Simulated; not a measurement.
# Mg on Au(110): the work function

The potential energy of an electron, averaged over planes parallel to the surface, for a clean slab of Au(110) and one with Mg on its upper face (PBE-D3(BJ)). Zero is each slab's Fermi level.

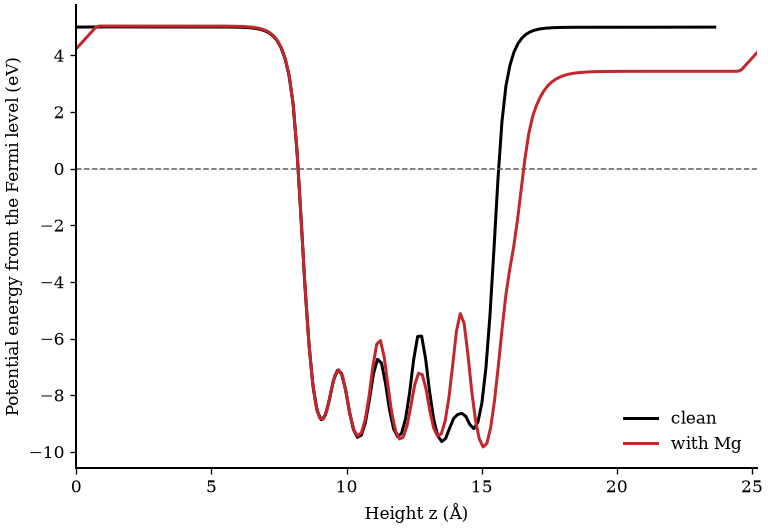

There is one Mg atom to 23.5 Å² of surface. Mg lowers the work function of the covered face from 4.99 to 3.44 eV; the bare lower face of the same slab stays at 5.03 eV. A drop means that the layer carries a dipole with its positive end outwards, of 0.20 e Å for each adsorbate. The slopes at the cell's edges are the counter-step of the dipole correction.

Unless a measurement is named, the values are calculated.

What the underlying runs cost (PBE-D3(BJ), cutoff 420 eV), all on 4 threads of Intel Xeon Platinum 8259CL at 2.50GHz (Skylake/Cascade Lake), shared host:

| run | formula | atoms | k-mesh | wall time |
| --- | --- | --- | --- | --- |
| relaxation of atoms | Au | 5 | 7×10×1 | 31 s |
| relaxation of atoms and DOS | MgAu10 | 22 | 4×5×1 | 5.7 min |
